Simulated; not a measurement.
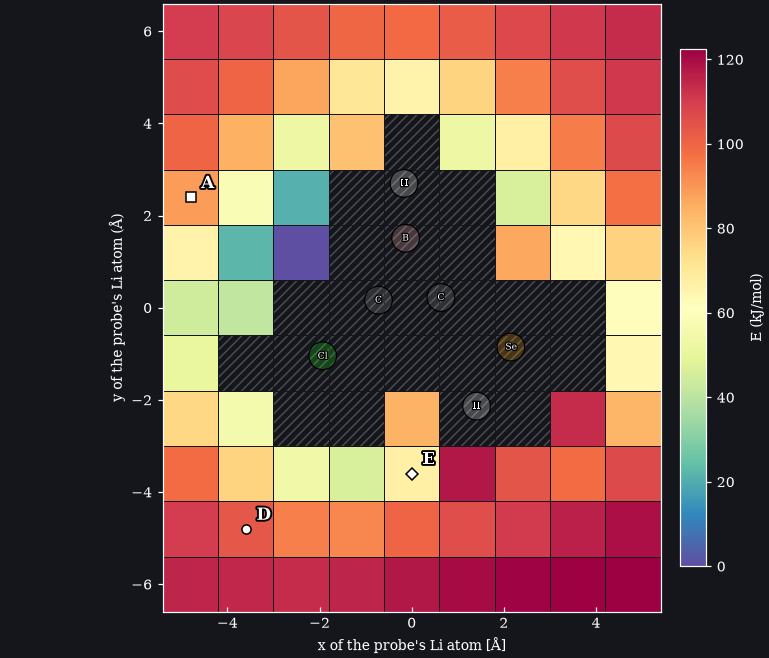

C₂H₂BClSe (SMILES ClC1=C([SeH])B1) with the probe Li+. 
- The probe is moved over the molecule's main plane.
- First axis: x of the probe's Li atom. Second axis: y of the probe's Li atom.
- Nothing is relaxed (molecule and probe rigid).
- The scan uses a 9 × 11 grid. At 24 points there is no value (left out of the scan, as a rule where atoms come close).
- Energies are in kJ/mol, from the lowest grid point.
- Energies and slopes of some neighbouring points disagree (a jump in structure or state, or too coarse a mesh).
- The calculation used RKS B3LYP-D4/def2-SVP.

Drawn: one coloured cell a grid point, labelled circles for the molecule's atoms, projected on the plane, hatched blanks where no value was computed, lettered points.

Question: Is E the lowest point of the computed grid?

Answer: No. E lies 67 kJ/mol above the lowest grid point, which is at x of the probe's Li atom = −2.4 Å, y of the probe's Li atom = 1.2 Å [nearest 1 C at 1.97 Å].

Question: Rank the lettered points by energy, lowest first.

Answer: E (67 kJ/mol), A (88 kJ/mol), D (103 kJ/mol).

Cost: the run behind this (8 atoms in its input) took 8.2 min (wall time) on one thread of Arm Neoverse V2. The command was `dft run input.yaml --threads 1 --pin off --max-ram 2560MiB --backend cpu --events-out ev --progress --plain --runs-dir out`. The host was shared, so the time is rough. The program was a development build.
